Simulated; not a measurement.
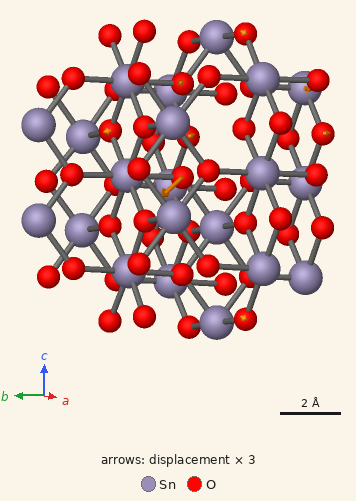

This is a relaxation of a defect cell of composition Sn₂₃O₄₈ (cell charge +1). The starting structure is drawn; orange arrows show the displacements, 3 times their true length.

A ball-and-stick model of the atoms within 5.8 Å of the atom that moves most (axes of the cell of the calculation (origin shifted)), seen from a free direction.

The calculation used DFT, PBEsol, PAW, plane waves. (plane-wave cutoff 420 eV; k-point mesh 1 × 1 × 1; mesh shifted by (0.25, 0.25, 0.25); collinear spin; atoms relaxed in a fixed cell; force threshold 0.03 eV/Å; at most 80 steps)

Q: Which element moves most?

A: Oxygen: up to 0.38 Å, against 0.10 Å for tin.

Q: What happened in the run?

A: After 7 geometry steps the energy has fallen by 0.797 eV per cell of the calculation. The largest force component goes from 1.6 to 0.015 eV/Å. The atom that moves furthest is an O atom (0.38 Å along [1 3 −2]). By element the largest moves are O 0.38 Å, Sn 0.10 Å. The cell stays as it was. Some distances before and after: O–Sn 1.974 → 2.068 Å, O–Sn 2.128 → 2.062 Å, O–Sn 2.100 → 2.035 Å, O–Sn 2.028 → 2.085 Å. Bond angles that change, for instance: O–Sn–O 89.3° → 78.3°, O–Sn–O 179.0° → 168.5°, O–Sn–O 178.7° → 168.6°. The program noted that the starting moments weren't kept. Cost: 9 s on 1 × NVIDIA GB200 with 8 threads of Arm Neoverse-V2, peak memory 1.9 GiB.

Limits of the set-up: the cell is charged, on a uniform background, and energies carry no finite-size correction.
